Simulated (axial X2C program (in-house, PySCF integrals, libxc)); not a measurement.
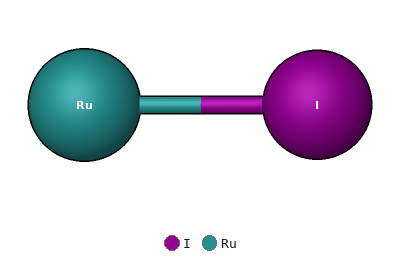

**Figure 1.** The molecule at the reference distance of 2.464 Å.

**Relativistic diatomic calculation for IRu⁺**

System: IRu⁺, single determinant with M_S = 2 and |Λ| = 2.
Method: r2SCAN0, spin-free X2C-1e, I dyall-cv3z, Ru dyall-cv3z (cores contracted) (axial X2C program (in-house, PySCF integrals, libxc)).

**Input file**
```
{"zs": [53, 44], "q": 1, "bas": ["dyall-cv3z", "dyall-cv3z"], "levels": ["PBE0", "HF", "r2SCAN0"], "cc": true, "r0": 2.58, "thr": -2.0, "nmax": 90, "npts": 10, "nst": 2, "ntry": 6}
```

The line is the task of a batch: nuclear charges, charge, bases, the levels to run, a first guess of the distance and further settings. This report covers r2SCAN0 without spin-orbit coupling. The log is that of the reference distance 2.464 Å.

Hardware: 1 thread of AMD EPYC (Zen 3), 24 GiB of memory available, shared host.

Launched within a batch (the task file carries these settings):
```bash
python <driver script> task.json out
```

**Log**
```
spin-free X2C-1e  r2SCAN0
basis functions 274  fitting functions 1300  grid points 5804
iter        total energy     max residual
   1     -11645.819542805     1.64e-01
   2     -11645.823481833     5.65e-03
   3     -11645.823748160     1.43e-02
   4     -11645.823808173     1.37e-03
   5     -11645.823817014     2.04e-03
   6     -11645.823819084     2.62e-04
   7     -11645.823819450     3.52e-04
   8     -11645.823819587     1.20e-04
   9     -11645.823819606     3.49e-05
  10     -11645.823819610     1.55e-05
converged
one-electron -16978.18785434  Coulomb 5149.43009973  exact exchange -78.15687794  xc functional -239.73761883  nuclear repulsion 500.82843176
```

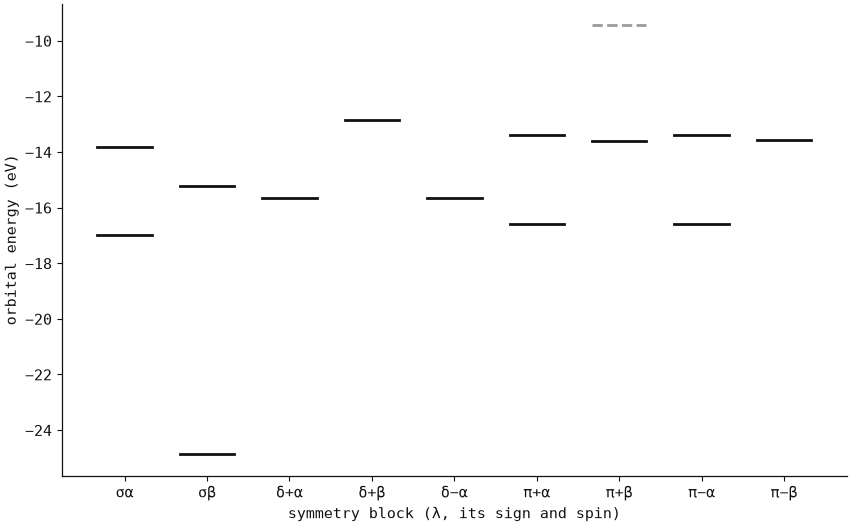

**Figure 2.** Orbital energies near the frontier at 2.46 Å, filled (solid) and empty (dashed); a label such as π−α means λ = −1 and α spin. The highest filled orbital (δ+β; 100 % Ru d) lies at −12.87 eV, the lowest empty one (π+β; 70 % Ru d, 24 % I p) at −9.44 eV.

**What the run reported**

```tsv
quantity	value
outcome	not converged in a step after the SCF shown
largest ⟨S²⟩ along the curve	6.02
wall time	15 s
peak memory	0.96 GiB
```

**Diagnosis**

The SCF whose log is shown converged, but a later step did not. The run therefore gave no full result.
